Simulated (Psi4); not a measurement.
# Single-point calculation of CH4O2Zn

- system: CH4O2Zn, SMILES C[O][Zn][OH]
- method: PBE/def2-TZVPP, RKS, dispersion D4 (Psi4 1.11)

The geometry was optimised with PBE0/def2-TZVP.

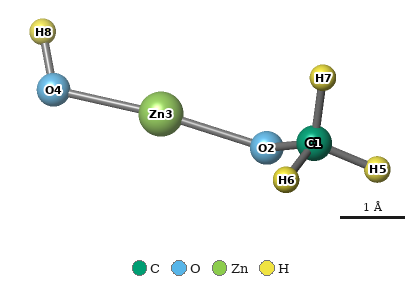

Figure 1. The structure (ball-and-stick view, seen at a tilt; atoms are numbered from 1 in the order of the input). Sticks mark near contacts. Bond lengths as drawn: C–H 1.10 Å, C–O 1.40 Å, H–O 0.96 Å and O–Zn 1.76 to 1.77 Å.

The input (calc.inp)
```
memory 5500 mb

molecule geom {
  C
  O 1 R2
  Zn 2 R3 1 A3
  O 3 R4 1 A4 2 D4
  H 1 R5 2 A5 3 D5
  H 1 R6 5 A6 2 D6
  H 1 R7 5 A7 6 D7
  H 4 R8 3 A8 1 D8

  R2 = 1.40074
  R3 = 1.762665
  A3 = 125.92538
  R4 = 1.765728
  A4 = 160.70557
  D4 = 168.48929
  R5 = 1.095526
  A5 = 108.43846
  D5 = 179.65973
  R6 = 1.098363
  A6 = 107.35287
  D6 = 122.23828
  R7 = 1.098538
  A7 = 107.3245
  D7 = 115.56786
  R8 = 0.958743
  A8 = 114.91863
  D8 = 95.40693
  symmetry c1
}

set basis def2-TZVPP
set reference rks
set scf_type df
set dft_radial_points 99
set dft_spherical_points 590

result = energy('pbe-d4')
print_variables()
```

Run on 2 threads of Intel Xeon (Sapphire Rapids), 32 GiB of memory available, shared host.

Launch command:
```bash
psi4 -i calc.inp -o calc.out -n 2
```

Log
```
Psi4 1.11 release

   => Loading Basis Set <=

    Name: DEF2-TZVPP
    Role: ORBITAL
    Keyword: BASIS

   => PBE-D4(BJ,EEQ)ATM: Empirical Dispersion <=

        a1 =       0.385750
        a2 =       4.806885
       alp =      16.000000
        s6 =       1.000000
        s8 =       0.959481
        s9 =       1.000000
        ga =       3.000000
        gc =       2.000000
        wf =       6.000000

         ---------------------------------------------------------
                                   SCF
                              RKS Reference
                        2 Threads,   5245 MiB Core
         ---------------------------------------------------------

  ==> Geometry <==

    Molecular point group: c1
    Full point group: C1

    Geometry (in Angstrom), charge = 0, multiplicity = 1:

       Center              X                  Y                   Z               Mass
    ------------   -----------------  -----------------  -----------------  -----------------
         C            0.010144340978     1.237843878832    -2.126202827737    12.000000000000
         O            0.010144340978     1.237843878832    -0.725462827737    15.994914619570
         ZN           0.010144340978    -0.189530190815     0.308747580025    63.929142010000
         O           -0.106281057546    -1.525540779963     1.457362486008    15.994914619570
         H            0.003972232545     2.277111537913    -2.472702257090     1.007825032230
         H           -0.873695785788     0.744929125849    -2.553125486281     1.007825032230
         H            0.900484892142     0.756070903197    -2.552787216044     1.007825032230
         H            0.730727453310    -1.928521362185     1.694452222514     1.007825032230

  Running in c1 symmetry.

  Rotational constants: A =      1.45167  B =      0.08010  C =      0.07752 [cm^-1]
  Rotational constants: A =  43519.83558  B =   2401.47692  C =   2323.84972 [MHz]
  Nuclear repulsion =  256.932530878203409

  Charge       = 0
  Multiplicity = 1
  Electrons    = 56
  Nalpha       = 28
  Nbeta        = 28

  ==> Algorithm <==

  SCF Algorithm Type is DF.
  DIIS enabled.
  MOM disabled.
  Fractional occupation disabled.
  Guess Type is SAD.
  Energy threshold   = 1.00e-06
  Density threshold  = 1.00e-06
  Integral threshold = 1.00e-12

  ==> Primary Basis <==

  Basis Set: DEF2-TZVPP
    Blend: DEF2-TZVPP
    Number of shells: 75
    Number of basis functions: 213
    Number of Cartesian functions: 248
    Spherical Harmonics?: true
    Max angular momentum: 4

  ==> DFT Potential <==

   => LibXC <=

    Version 7.1.2

   => Composite Functional: PBE-D4BJEEQATM <=

    PBE GGA Exchange-Correlation Functional

    Deriv               =              1
    GGA                 =           TRUE
    Meta                =          FALSE

    Exchange Hybrid     =          FALSE
    MP2 Hybrid          =          FALSE

   => Exchange Functionals <=

    1.0000     XC_GGA_X_PBE

   => Correlation Functionals <=

    1.0000     XC_GGA_C_PBE

   => LibXC Density Thresholds  <==

    XC_GGA_C_PBE:  1.00E-12
    XC_GGA_X_PBE:  1.00E-15

   => Molecular Quadrature <=

    Radial Scheme          =       TREUTLER
    Pruning Scheme         =           NONE
    Nuclear Scheme         =       TREUTLER

    Blocking Scheme        =         OCTREE
    BS radius alpha        =              1
    Pruning alpha          =              1
    Radial Points          =             99
    Spherical Points       =            590
    Total Points           =         446598
    Total Blocks           =           3247
    Max Points             =            256
    Max Functions          =            204
    Weights Tolerance      =       1.00E-15

   => Loading Basis Set <=

    Name: (DEF2-TZVPP AUX)
    Role: JKFIT
    Keyword: DF_BASIS_SCF

  ==> Integral Setup <==

  DFHelper Memory: AOs need 0.186 GiB; user supplied 2.240 GiB.
  SCF_SUBTYPE=INCORE selected. In-core MEM_DF algorithm will be used.
  Using in-core AOs.

  ==> MemDFJK: Density-Fitted J/K Matrices <==

    J tasked:                   Yes
    K tasked:                    No
    wK tasked:                   No
    Memory [MiB]:              2293
    Algorithm:                 Core
    Schwarz Cutoff:           1E-12
    Mask sparsity (%):      11.1750
    Fitting Condition:        1E-10

   => Auxiliary Basis Set <=

  Basis Set: (DEF2-TZVPP AUX)
    Blend: DEF2-UNIVERSAL-JKFIT
    Number of shells: 157
    Number of basis functions: 565
    Number of Cartesian functions: 732
    Spherical Harmonics?: true
    Max angular momentum: 6

  Cached 100.0% of DFT collocation blocks in 1.602 [GiB].

  Minimum eigenvalue in the overlap matrix is 5.6353763498E-04.
  Reciprocal condition number of the overlap matrix is 7.5187184592E-05.
    Using symmetric orthogonalization.

  ==> Pre-Iterations <==

  SCF Guess: Superposition of Atomic Densities via on-the-fly atomic UHF (no occupation information).

   -------------------------
    Irrep   Nso     Nmo
   -------------------------
     A        213     213
   -------------------------
    Total     213     213
   -------------------------

  ==> Iterations <==

                           Total Energy        Delta E     RMS |[F,P]|

   @DF-RKS iter SAD: -1966.99961445792110   -1.96700e+03   0.00000e+00
   @DF-RKS iter   1: -1967.05994906916226   -6.03346e-02   2.02587e-02 DIIS/ADIIS
   @DF-RKS iter   2: -1919.60437247313371    4.74556e+01   4.63926e-02 DIIS/ADIIS
   @DF-RKS iter   3: -1967.98979073309692   -4.83854e+01   8.65677e-03 DIIS/ADIIS
   @DF-RKS iter   4: -1969.03703174747238   -1.04724e+00   6.95890e-03 DIIS/ADIIS
   @DF-RKS iter   5: -1969.80415646863935   -7.67125e-01   3.08826e-03 DIIS/ADIIS
   @DF-RKS iter   6: -1969.92513675862233   -1.20980e-01   1.78466e-03 DIIS/ADIIS
   @DF-RKS iter   7: -1969.97366401142767   -4.85273e-02   6.55965e-04 DIIS/ADIIS
   @DF-RKS iter   8: -1969.97858622021045   -4.92221e-03   4.34880e-04 DIIS/ADIIS
   @DF-RKS iter   9: -1969.98180513148532   -3.21891e-03   4.71098e-05 DIIS
   @DF-RKS iter  10: -1969.98184788693879   -4.27555e-05   1.21027e-05 DIIS
   @DF-RKS iter  11: -1969.98185002268087   -2.13574e-06   2.08263e-06 DIIS
   @DF-RKS iter  12: -1969.98185010194766   -7.92668e-08   5.80731e-07 DIIS
  Energy and wave function converged.

  ==> Post-Iterations <==

   Electrons on quadrature grid:
      Ntotal   =   56.0000004823 ; deviation = 4.823e-07

    Orbital Energies [Eh]
    ---------------------

    Doubly Occupied:

       1A   -345.723947     2A    -41.680131     3A    -36.747949
       4A    -36.747828     5A    -36.744823     6A    -18.738659
       7A    -18.736954     8A     -9.916098     9A     -4.645299
      10A     -3.079774    11A     -3.079523    12A     -3.074150
      13A     -0.895116    14A     -0.877220    15A     -0.599938
      16A     -0.482651    17A     -0.450652    18A     -0.445476
      19A     -0.438620    20A     -0.438616    21A     -0.401074
      22A     -0.384322    23A     -0.375987    24A     -0.366004
      25A     -0.286047    26A     -0.253760    27A     -0.237009
      28A     -0.219959

    Virtual:

      29A     -0.070072    30A     -0.016951    31A     -0.015234
      32A      0.028982    33A      0.052476    34A      0.093209
      35A      0.105374    36A      0.109492    37A      0.130245
      38A      0.149114    39A      0.166110    40A      0.175268
      41A      0.197059    42A      0.218238    43A      0.223922
      44A      0.246033    45A      0.305676    46A      0.309029
      47A      0.345475    48A      0.370945    49A      0.393275
      50A      0.407858    51A      0.416483    52A      0.433669
      53A      0.447944    54A      0.477498    55A      0.514821
      56A      0.528306    57A      0.538370    58A      0.560206
      59A      0.593026    60A      0.643630    61A      0.655171
      62A      0.695167    63A      0.742977    64A      0.748076
      65A      0.838618    66A      0.872258    67A      0.898112
      68A      0.917184    69A      0.936439    70A      0.977232
      71A      0.990169    72A      1.042508    73A      1.066054
      74A      1.086416    75A      1.121906    76A      1.127550
      77A      1.182837    78A      1.192355    79A      1.208005
      80A      1.236811    81A      1.354406    82A      1.365194
      83A      1.372425    84A      1.401216    85A      1.453392
      86A      1.586154    87A      1.599351    88A      1.624349
      89A      1.665404    90A      1.714837    91A      1.770430
      92A      1.834135    93A      1.854818    94A      1.868605
      95A      1.992667    96A      2.022682    97A      2.061256
      98A      2.082474    99A      2.214538   100A      2.240877
     101A      2.281939   102A      2.431313   103A      2.449721
     104A      2.525454   105A      2.532008   106A      2.573176
     107A      2.640900   108A      2.662113   109A      2.714930
     110A      2.717363   111A      2.766275   112A      2.801401
     113A      2.817306   114A      2.833880   115A      2.912237
     116A      2.963654   117A      3.006199   118A      3.043970
     119A      3.158467   120A      3.193206   121A      3.225181
     122A      3.246439   123A      3.255504   124A      3.310754
     125A      3.321441   126A      3.383002   127A      3.488503
     128A      3.508455   129A      3.516405   130A      3.554159
     131A      3.595214   132A      3.662147   133A      3.680709
     134A      3.724013   135A      3.741170   136A      3.742554
     137A      3.746639   138A      3.752936   139A      3.785898
     140A      3.840667   141A      3.900714   142A      3.937063
     143A      3.940686   144A      4.025130   145A      4.044933
     146A      4.094096   147A      4.097242   148A      4.114244
     149A      4.153252   150A      4.198088   151A      4.239252
     152A      4.388465   153A      4.413717   154A      4.420809
     155A      4.620534   156A      4.624632   157A      4.675143
     158A      4.706853   159A      4.763139   160A      4.789589
     161A      4.836092   162A      4.846447   163A      4.867475
     164A      4.910717   165A      4.996610   166A      5.108797
     167A      5.119110   168A      5.159775   169A      5.177128
     170A      5.197847   171A      5.228635   172A      5.263627
     173A      5.335271   174A      5.377979   175A      5.405259
     176A      5.465683   177A      5.545132   178A      5.615854
     179A      5.873625   180A      5.890682   181A      5.968667
     182A      6.246954   183A      6.295836   184A      6.309393
     185A      6.393824   186A      6.443008   187A      6.516805
     188A      6.537204   189A      6.712600   190A      6.742138
     191A      6.911274   192A      7.000774   193A      7.090522
     194A      7.227141   195A     14.002356   196A     14.002356
     197A     14.006006   198A     14.006020   199A     14.007973
     200A     14.007990   201A     14.015811   202A     14.016638
     203A     14.065172   204A     14.743482   205A     14.743538
     206A     14.752668   207A     14.753370   208A     14.810407
     209A     14.819680   210A     14.995693   211A     23.233657
     212A     43.084485   213A     43.356351

    Final Occupation by Irrep:
              A
    DOCC [    28 ]
    NA   [    28 ]
    NB   [    28 ]

  @DF-RKS Final Energy: -1969.98185010194766

   => Energetics <=

    Nuclear Repulsion Energy =            256.9325308782034085
    One-Electron Energy =               -3255.0205110256547414
    Two-Electron Energy =                1122.8816547294193242
    DFT Exchange-Correlation Energy =     -94.7716031020806611
    Empirical Dispersion Energy =          -0.0039215818351172
    VV10 Nonlocal Energy =                  0.0000000000000000
    Total Energy =                      -1969.9818501019476571

Computation Completed

Properties will be evaluated at   0.000000,   0.000000,   0.000000 [a0]

Properties computed using the SCF density matrix

 Multipole Moments:

 ------------------------------------------------------------------------------------
     Multipole            Electronic (a.u.)      Nuclear  (a.u.)        Total (a.u.)
 ------------------------------------------------------------------------------------

 L = 1.  Multiply by 2.5417464519 to convert [e a0] to [Debye]
 Dipole X            :         -0.1927101            0.6757497            0.4830396
 Dipole Y            :         -2.6780199            2.4361830           -0.2418368
 Dipole Z            :          6.3377650           -6.6589320           -0.3211670
 Magnitude           :                                                    0.6284589

 ------------------------------------------------------------------------------------

	total time  =         14 seconds =       0.23 minutes

  Variable Map:
  ----------------------------------------------------------------------------
  "CURRENT ENERGY"                                 =>   -1969.981850101948
  "CURRENT REFERENCE ENERGY"                       =>   -1969.981850101948
  "DD SOLVATION ENERGY"                            =>       0.000000000000
  "DFT FUNCTIONAL TOTAL ENERGY"                    =>   -1969.977928520113
  "DFT TOTAL ENERGY"                               =>   -1969.981850101948
  "DFT VV10 ENERGY"                                =>       0.000000000000
  "DFT XC ENERGY"                                  =>     -94.771603102081
  "DISPERSION CORRECTION ENERGY"                   =>      -0.003921581835
  "GRID ELECTRONS ALPHA"                           =>      28.000000241159
  "GRID ELECTRONS BETA"                            =>      28.000000241159
  "GRID ELECTRONS TOTAL"                           =>      56.000000482318
  "NUCLEAR REPULSION ENERGY"                       =>     256.932530878203
  "ONE-ELECTRON ENERGY"                            =>   -3255.020511025655
  "PBE-D4(BJ,EEQ)ATM DISPERSION CORRECTION ENERGY" =>      -0.003921581835
  "PCM POLARIZATION ENERGY"                        =>       0.000000000000
  "PE ENERGY"                                      =>       0.000000000000
  "SCF ITERATION ENERGY"                           =>   -1969.981850101948
  "SCF ITERATIONS"                                 =>      12.000000000000
  "SCF TOTAL ENERGY"                               =>   -1969.981850101948
  "TWO-ELECTRON ENERGY"                            =>    1122.881654729419
  "XC GRID RADIAL POINTS"                          =>      99.000000000000
  "XC GRID SPHERICAL POINTS"                       =>     590.000000000000
  "XC GRID TOTAL POINTS"                           =>  446598.000000000000

  Array Variable Map:
  ----------------------------------------------------------------------------
  "CURRENT DIPOLE"                                 =>       0.483039613286 ... -0.321166962004 1 by 3
  "SCF DIPOLE"                                     =>       0.483039613286 ... -0.321166962004 1 by 3
  "SCF TOTAL ENERGIES"                             =>   -1966.999614457921 ... -1969.981850101948 1 by 13

    Psi4 run time: 0:00:13.98
```

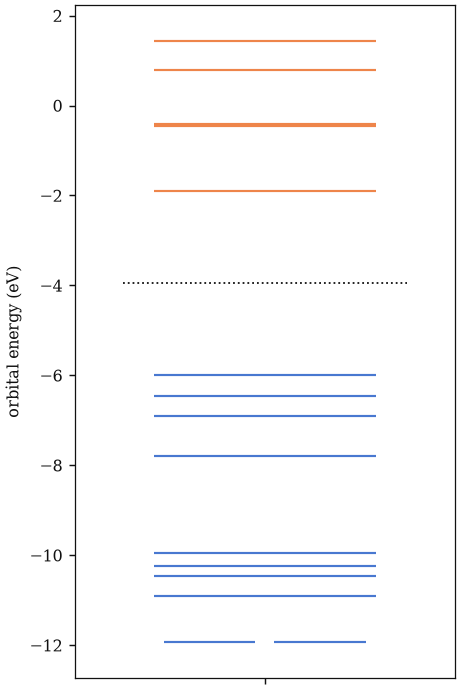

Figure 2. Orbital energies near the frontier; the dotted line parts filled from empty levels, and levels within 0.02 eV of each other stand side by side. Highest filled −5.99 eV, lowest empty −1.91 eV, 4.08 eV apart.

Summary

| quantity | value |
| --- | --- |
| outcome | converged |
| total energy | −1969.981850 hartree |
| dispersion energy | −0.003922 hartree |
| basis functions | 213 |
| HOMO | −5.99 eV |
| LUMO | −1.91 eV |
| dipole moment | 1.60 D |
| wall time | 16 s (CPU time 48 s) |
| peak memory | 2.1 GiB |
